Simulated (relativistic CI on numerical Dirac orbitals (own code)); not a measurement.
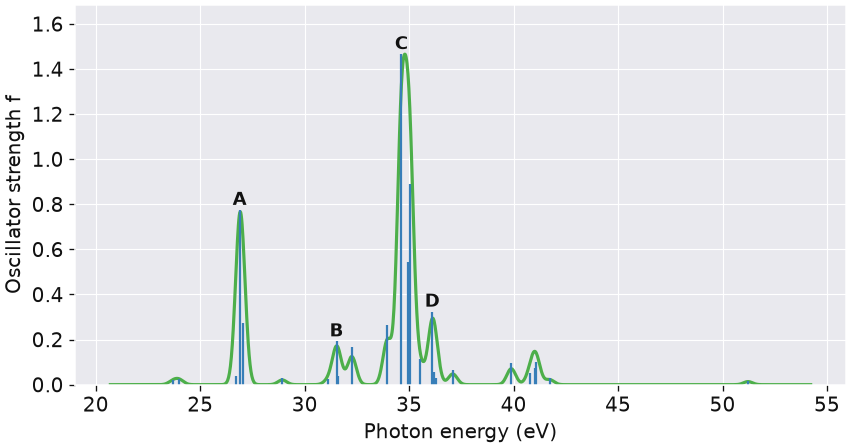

Computed spectrum: absorption lines from the lowest level (oscillator strengths f) of an atom or ion with 84 electrons. Method of calculation: Dirac CI, KLI exchange-only orbitals, Breit term, model QED, unscaled Slater integrals. The envelope is a Gaussian of full width 0.5 eV, scaled to the tallest stick.

Levels without a good LS label are named by their open jj subshells in square brackets.

Which ion is it, and what are the lettered lines?

Th VII (Th⁶⁺). A: 6s² 6p³ 6d [6p₃/₂ 6d₅/₂] J = 3 ← 6s² 6p⁴ [(6p₃/₂)²] J = 2, 26.89 eV, f = 0.78; B: 6s² 6p³ 7s [6p₃/₂ 7s] J = 2 ← 6s² 6p⁴ [(6p₃/₂)²] J = 2, 31.53 eV, f = 0.19; C: 6s² 6p³ 6d [6p₁/₂ (6p₃/₂)² 6d₃/₂] J = 3 ← 6s² 6p⁴ [(6p₃/₂)²] J = 2, 34.63 eV, f = 1.5; D: 6s² 6p³ 6d J = 1 (odd, mixed, level 81) ← 6s² 6p⁴ [(6p₃/₂)²] J = 2, 36.11 eV, f = 0.32.

Note: configurations can be misplaced by up to about 7 % of their energy; low levels that differ in the count of f electrons can be misplaced by several ten thousand cm⁻¹; only a limited list of configurations is included, so lower levels can be missing; only lines among the lowest 400 of 9404 levels are drawn, so those from 6s² 6p² 5f 6d, 6s² 6p³ 7d, 6s 6p⁴ 5f and 6s² 6p² 5f 7s are incomplete.

The calculation behind this took 27 s (wall time) on one thread of Intel Xeon Platinum 8259CL (Skylake/Cascade Lake). The host was shared with other jobs.
